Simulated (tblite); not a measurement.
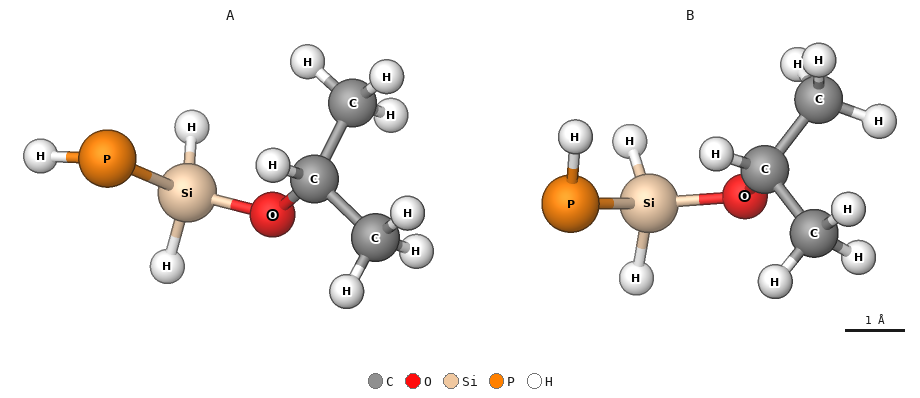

Two geometries of C3H10OPSi (multiplicity 2), drawn at one scale. One is the start of a relaxation, the other its converged end. The picture is a ball-and-stick view, seen at a tilt.

These are results of GFN2-xTB geometry optimisation, gas phase (tblite), not measurements. 

**Which one is relaxed?**

Structure A is the relaxed one. After 143 geometry steps the energy has fallen by 78.0 kJ/mol. The atom that moves furthest after the best rigid fit is an H atom (1.95 Å). Largest moves by element: H 1.95 Å, P 0.79 Å, O 0.55 Å, C 0.38 Å, Si 0.25 Å. Near-neighbour distances that change, for instance: P–Si 2.129 → 2.234 Å, O–Si 1.678 → 1.614 Å, C–H 1.129 → 1.086 Å, C–O 1.363 → 1.405 Å. Among the angles between lasting bonds that change: Si–P–H 114.7° → 94.6°, C–O–Si 118.0° → 129.5°, O–C–H 117.1° → 108.5°. Among other motions, groups turn about P–Si by about 130°, C–O by about 40°, C–C by about 30°.

Run time: the GFN2-xTB geometry optimisation behind this (16 atoms in its input) needed 0.77 s on one thread of Arm Neoverse V2, with a peak memory of 0.18 GiB. The host was shared, so the time is rough.
